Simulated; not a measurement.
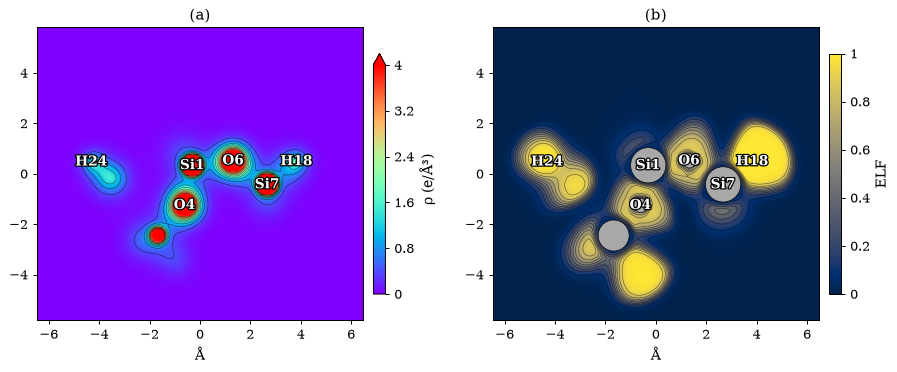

*CH$_{12}$O$_{3}$Si$_{4}$···NH$_{3}$. (a) total electron density; (b) electron localisation function on the plane of atoms O4, Si1 and O6. Grey discs cover the atomic cores in the ELF map.*

The reactant side of a reaction path; geometry: PBE0-D4/def2-TZVP.

All numbers below come from RKS PBE0-D4/def2-TZVPP.

Input

```
crystal:
  periodic: [false, false, false]
  atoms:
    - {symbol: Si, position_ang: [-0.189696, -0.290635, 0.519513]}
    - {symbol: O, position_ang: [1.365140, -0.575046, 0.089180]}
    - {symbol: Si, position_ang: [2.238081, -1.882895, -0.381020]}
    - {symbol: O, position_ang: [-0.966639, 0.467380, -0.684106]}
    - {symbol: Si, position_ang: [-1.344791, 1.894865, -1.392044]}
    - {symbol: O, position_ang: [-0.897506, -1.751697, 0.697857]}
    - {symbol: Si, position_ang: [-2.139014, -2.612009, 0.061798]}
    - {symbol: C, position_ang: [-0.249392, 0.654431, 2.098137]}
    - {symbol: H, position_ang: [2.063838, 1.590354, -0.293561]}
    - {symbol: N, position_ang: [1.593516, 2.487470, -0.334553]}
    - {symbol: H, position_ang: [2.514332, -2.769859, 0.777863]}
    - {symbol: H, position_ang: [1.519414, -2.654983, -1.427082]}
    - {symbol: H, position_ang: [3.522061, -1.381555, -0.932293]}
    - {symbol: H, position_ang: [-0.381402, 2.232667, -2.468453]}
    - {symbol: H, position_ang: [-2.680038, 1.703060, -2.019760]}
    - {symbol: H, position_ang: [-1.443883, 2.996382, -0.404435]}
    - {symbol: H, position_ang: [-3.415378, -1.862334, 0.192947]}
    - {symbol: H, position_ang: [-2.236311, -3.886103, 0.815459]}
    - {symbol: H, position_ang: [-1.892758, -2.906230, -1.373361]}
    - {symbol: H, position_ang: [0.195851, 1.641730, 1.962913]}
    - {symbol: H, position_ang: [-1.283494, 0.787830, 2.424191]}
    - {symbol: H, position_ang: [0.291345, 0.128655, 2.887953]}
    - {symbol: H, position_ang: [1.838201, 2.919836, -1.216618]}
    - {symbol: H, position_ang: [1.978621, 3.068884, 0.399472]}
basis:
  gaussian: {orbitals: def2-TZVPP}
hamiltonian: {xc: pbe0, dispersion: d4}
output: {orbitals: {seedname: orbitals}}
```

Run with:

```sh
dft run in.yaml --threads 4 --pin off --events-out ev --progress --plain --max-ram 66560MiB --backend cuda --devices 0, --max-vram 37GiB
```

**Interpret the plot.**

- The plane passes through Si, O and H nuclei.
- Si–O (1.62 Å): ρ at the midpoint is about 1.2 e/Å³; the ELF peaks at about 0.85 between the atoms, as expected for a short, strongly polar bond.
- Si–H (1.48 Å): ρ at the midpoint is about 0.83 e/Å³; the ELF climbs to about 1 towards the hydrogen, as it does in any bond to H.
- The ELF also peaks beside O4 and O6, away from the bonds: lone-pair regions.

The PBE0-D4/def2-TZVPP run behind this (24 atoms in its input) took 10 s (wall time) on one NVIDIA H100 GPU, with 4 threads of AMD EPYC 7R13. The host and GPU were shared, and the program was a development build.
